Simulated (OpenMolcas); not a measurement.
**Pa⁴⁺ complex: multiconfigurational calculation**

System: Pa⁴⁺ with 2 ligands (Cl; linear, 2.4 Å), with no charges around it.
Method: state-averaged CASSCF, active space 1 electron in the shell 5f, basis ANO-RCC-VDZP on the metal and ANO-RCC-VDZP on the ligands, DKH2 scalar Hamiltonian, spin-orbit coupling by RASSI with atomic mean-field integrals (OpenMolcas).

The program's output (extracts):
```
--- SEWARD ---
Basis set label: PA.ANO-RCC...8S7P5D3F1G.

      Electronic valence basis set:
      ------------------
      Associated Effective Charge  91.000000 au
      Associated Actual Charge     91.000000 au
      Nuclear Model: Point charge

      Shell  nPrim  nBasis  Cartesian Spherical Contaminant
         s      27       8        X
         p      24       7        X
         d      18       5                 X
         f      14       3                 X
         g       6       1                 X
                  Relativistic Douglas-Kroll-Hess integrals:
                    - DKH order of Hamiltonian: 2
                    - DKH order of Properties : 0
                  Atomic mean-field integrals
--- RASSCF ---
Wave function specifications:
      -----------------------------

      Number of closed shell electrons         122
      Number of electrons in active shells       1
      Max number of holes in RAS1 space          0
      Max nr of electrons in RAS3 space          0
      Number of inactive orbitals               61
      Number of active orbitals                  7
      Number of secondary orbitals              52
      Spin quantum number                      0.5
      State symmetry                             2
Orbital specifications:
      -----------------------

      Symmetry species                           1   2
                                                ag  au
      Frozen orbitals                            0   0
      Inactive orbitals                         30  31
      Active orbitals                            0   7
      RAS1 orbitals                              0   0
      RAS2 orbitals                              0   7
      RAS3 orbitals                              0   0
      Secondary orbitals                        30  22
      Deleted orbitals                           0   0
      Number of basis functions                 60  60
      Number of CSFs                             7
      Number of root(s) required                 7
      Iter CI   SX   CI       RASSCF       Energy    max ROT     max BLB   max BLB  Level Ln srch  Step   QN
          iter iter root      energy       change     param      element    value   shift minimum  type update
 Nr of preliminary CI iterations:   1
      Total energies have been shifted. Add               -28000.00 au
        1   1   10    0   -98.46930436    0.00E+00   9.01E-02   30  42 1  3.20E-01*  0.98   0.00    SX    NO
        2   1   10    0   -98.89282724   -4.24E-01*  7.93E-02   30  42 1  2.16E-01*  0.75   0.00    SX    NO
        3   1    9    0   -99.04527349   -1.52E-01*  4.48E-02   28  41 1 -1.18E-01*  0.83   0.00    SX    NO
        4   1    9    0   -99.09279880   -4.75E-02* -2.91E-02   31  35 2  7.23E-02*  0.86   0.00    SX    NO
        5   1    9    0   -99.11165695   -1.89E-02* -3.65E-02   31  35 2  5.12E-02*  0.88   2.50    LS   YES
        6   1    9    0   -99.12362507   -1.20E-02* -1.85E-02   30  45 1 -2.55E-02*  0.90   1.34    QN   YES
        7   1    9    0   -99.12650300   -2.88E-03*  1.11E-02   30  45 1 -2.10E-02*  0.90   1.51    QN   YES
        8   1    8    0   -99.12745812   -9.55E-04* -7.29E-03   30  45 1 -1.12E-02*  0.89   1.42    QN   YES
        9   1    8    0   -99.12772947   -2.71E-04*  4.38E-03   30  45 1 -4.12E-03*  0.89   1.49    QN   YES
       10   1    8    0   -99.12782567   -9.62E-05* -2.15E-03   31  51 2 -2.32E-03*  0.89   1.45    QN   YES
       11   1    7    0   -99.12785738   -3.17E-05* -1.37E-03   30  42 1  1.81E-03*  0.89   1.48    QN   YES
       12   1    7    0   -99.12786938   -1.20E-05* -9.04E-04   30  42 1  1.03E-03*  0.89   1.51    QN   YES
       13   1    7    0   -99.12787411   -4.73E-06*  5.02E-04   30  45 1  5.72E-04*  0.89   1.46    QN   YES
       14   1    6    0   -99.12787569   -1.58E-06* -2.29E-04   29  41 2  2.85E-04*  0.89   1.41    QN   YES
       15   1    6    0   -99.12787612   -4.36E-07* -1.02E-04   30  51 1  1.47E-04*  0.89   1.38    QN   YES
       16   1    6    0   -99.12787623   -1.08E-07* -5.04E-05   30  42 1 -7.78E-05   0.89   1.38    QN   YES
       17   1    5    0   -99.12787626   -2.69E-08* -3.07E-05   30  42 1 -4.61E-05   0.89   1.40    QN   YES
       18   1    5    0   -99.12787627   -7.44E-09  -1.75E-05   30  42 1 -2.31E-05   0.89   1.43    QN   YES
      Convergence after 18 iterations
       19   1    5    0   -99.12787627   -2.12E-09  -1.75E-05   30  42 1 -1.00E-05   0.89   1.43    QN   YES
      Natural orbitals and occupation numbers for root  1
      sym 2:   1.000000   0.000000   0.000000   0.000000   0.000000   0.000000   0.000000
      Natural orbitals and occupation numbers for root  2
      sym 2:   0.000000   0.000000  -0.000000   0.000000   1.000000  -0.000000  -0.000000
      Natural orbitals and occupation numbers for root  3
      sym 2:   0.000000   0.000000  -0.000000   0.000000   0.000000   1.000000   0.000000
::    RASSCF root number  1 Total energy: -28099.14143965
::    RASSCF root number  2 Total energy: -28099.14143965
::    RASSCF root number  3 Total energy: -28099.13765812
::    RASSCF root number  4 Total energy: -28099.13765812
::    RASSCF root number  5 Total energy: -28099.11942245
::    RASSCF root number  6 Total energy: -28099.11942245
::    RASSCF root number  7 Total energy: -28099.09809344
--- RASSI ---
SPIN-FREE ENERGIES:
  (Shifted by EMIN (a.u.) =     -28099.1414396539)

 SF State       Relative EMIN(au)   Rel lowest level(eV)    D:o, cm**(-1)      Abs_M

     1             0.0000000000        0.0000000000              0.0000         3.0
     2             0.0000000000        0.0000000000              0.0000         3.0
     3             0.0037815388        0.1029009138            829.9518         2.0
     4             0.0037815388        0.1029009138            829.9518         2.0
     5             0.0220172088        0.5991187736           4832.2188         1.0
     6             0.0220172088        0.5991187736           4832.2188         1.0
     7             0.0433462111        1.1795104929           9513.3937         0.0
     Dipole printing threshold changed to   1.00000000E+00
Eigenvalues of complex Hamiltonian:
   -----------------------------------
  (Shifted by EMIN (a.u.) =     -28099.1414396539)

 SO State       Relative EMIN(au)   Rel lowest level(eV)    D:o, cm**(-1)      Omega

     1            -0.0149296754        0.0000000000              0.0000         2.5
     2            -0.0149296754        0.0000000000              0.0000         2.5
     3            -0.0082392395        0.1820560360           1468.3810         1.5
     4            -0.0082392395        0.1820560360           1468.3810         1.5
     5             0.0115085856        0.7194217311           5802.5276         0.5
     6             0.0115085856        0.7194217311           5802.5276         0.5
     7             0.0115585820        0.7207822021           5813.5005         3.5
     8             0.0115585820        0.7207822021           5813.5005         3.5
     9             0.0148567447        0.8105297833           6537.3636         2.5
    10             0.0148567447        0.8105297833           6537.3636         2.5
    11             0.0304783428        1.2356151206           9965.9080         1.5
    12             0.0304783428        1.2356151206           9965.9080         1.5
    13             0.0497103663        1.7589451411          14186.8493         0.5
    14             0.0497103663        1.7589451411          14186.8493         0.5
Weights of the five most important spin-orbit-free states for each spin-orbit state.

 SO State  Total energy (au)           Spin-free states, spin, and weights
 -------------------------------------------------------------------------------------------------------
    1        -0.014930       2 0.5  0.4434    1 0.5  0.4434    3 0.5  0.0566    4 0.5  0.0566    6 0.5  0.0000
    2        -0.014930       2 0.5  0.4434    1 0.5  0.4434    3 0.5  0.0566    4 0.5  0.0566    6 0.5  0.0000
    3        -0.008239       4 0.5  0.4443    3 0.5  0.4443    5 0.5  0.0557    6 0.5  0.0557    2 0.5  0.0000
    4        -0.008239       4 0.5  0.4443    3 0.5  0.4443    5 0.5  0.0557    6 0.5  0.0557    2 0.5  0.0000
    5         0.011509       6 0.5  0.4167    5 0.5  0.4167    7 0.5  0.1666    2 0.5  0.0000    1 0.5  0.0000
    6         0.011509       6 0.5  0.4167    5 0.5  0.4167    7 0.5  0.1666    2 0.5  0.0000    1 0.5  0.0000
    7         0.011559       1 0.5  0.5000    2 0.5  0.5000    6 0.5  0.0000    5 0.5  0.0000    7 0.5  0.0000
    8         0.011559       1 0.5  0.5000    2 0.5  0.5000    6 0.5  0.0000    5 0.5  0.0000    7 0.5  0.0000
    9         0.014857       3 0.5  0.4434    4 0.5  0.4434    2 0.5  0.0566    1 0.5  0.0566    5 0.5  0.0000
   10         0.014857       3 0.5  0.4434    4 0.5  0.4434    2 0.5  0.0566    1 0.5  0.0566    5 0.5  0.0000
   11         0.030478       5 0.5  0.4443    6 0.5  0.4443    4 0.5  0.0557    3 0.5  0.0557    2 0.5  0.0000
   12         0.030478       5 0.5  0.4443    6 0.5  0.4443    4 0.5  0.0557    3 0.5  0.0557    2 0.5  0.0000
```

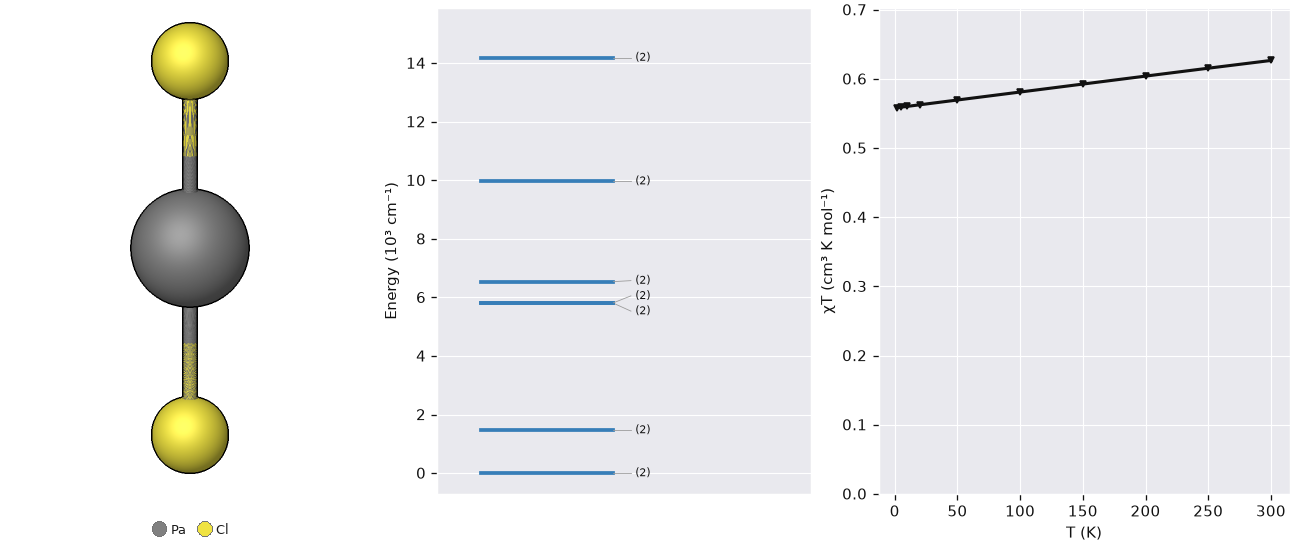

Fig. 1: Pa⁴⁺ (5f) with 2 ligands, Cl⁻, at 2.4 Å (arrangement: linear, D∞h), and its levels and susceptibility. Labels give the representation in O, Td, D4 or D3 as the site allows (double group for half-integer spin) where it could be assigned and, in brackets, the degeneracy; spin-free states, where drawn, share the zero of the spin-orbit levels. Powder susceptibility by Van Vleck's formula. The ground level is a Kramers doublet, 100 % from states of spin multiplicity 2. Its principal g values are 0.00, 0.00 and 4.22, easy-axis. The next level lies at 1,470 cm⁻¹. χT is 0.558 cm³ K mol⁻¹ at 2 K and 0.627 at 300 K, an effective moment of 2.24 μB. The active orbitals hold 86 to 100 % metal character (Löwdin), and the Mulliken charge of the metal is +2.03.

Input:
```
&GATEWAY
Coord
3

Pa 0.0 0.0 0.0
Cl 0.000000 0.000000 2.400000
Cl 0.000000 0.000000 -2.400000
Basis=Pa.ANO-RCC-VDZP,Cl.ANO-RCC-VDZP
Group=XYZ
NoMove
AngMom=0.0 0.0 0.0
AMFI
RICD
&SEWARD
&RASSCF
FileOrb=start.orb
Symmetry=2
Spin=2
nActEl=1 0 0
Inactive=30 31
Ras2=0 7
CIRoot=7 7 1
SDav=7
CIMx=300
Iter=150 100
PrWF=0.3
OrbListing=Nothing
MaxOrb=0
LevShft=1.0
>>> COPY $Project.JobIph JOB001
&RASSI
NrOfJobIphs=1 7
1 2 3 4 5 6 7
IphNames
JOB001
EJob
SpinOrbit
DIPRint=1.0
SOCoupling=1000.0
Subsets=2
Property=9
'ANGMOM' 1 'ANGMOM' 2 'ANGMOM' 3 'MLTPL  1' 1 'MLTPL  1' 2 'MLTPL  1' 3
'AMFI' 1 'AMFI' 2 'AMFI' 3
SOProperty=3
'ANGMOM' 1 'ANGMOM' 2 'ANGMOM' 3
```

The file start.orb holds starting orbitals from an earlier step. A driver script formed the levels outside the program, from RASSI's spin-orbit matrix and the active-space energies, averaged over the components of each term or state.

Run as:
```bash
OMP_NUM_THREADS=1 MOLCAS_MEM=2457 MOLCAS_PROJECT=a pymolcas a.inp > a.log  # once for each step of the input, in one work folder
```

Summary:

- outcome: converged
- energy of the lowest spin-free term: −28099.14144 hartree
- energy of the lowest spin-orbit level: −28099.15637 hartree
- largest spread among components of a term: 0.0 cm⁻¹
- hardware: 1 thread of Arm Neoverse V1, 24 GiB of memory available, shared host
- wall time: 9.4 s
- peak memory: 1.3 GiB

Remarks:

To bear in mind: covalent bonds, ligand orbitals missing from the active space; distances are set from ionic radii, not optimised.
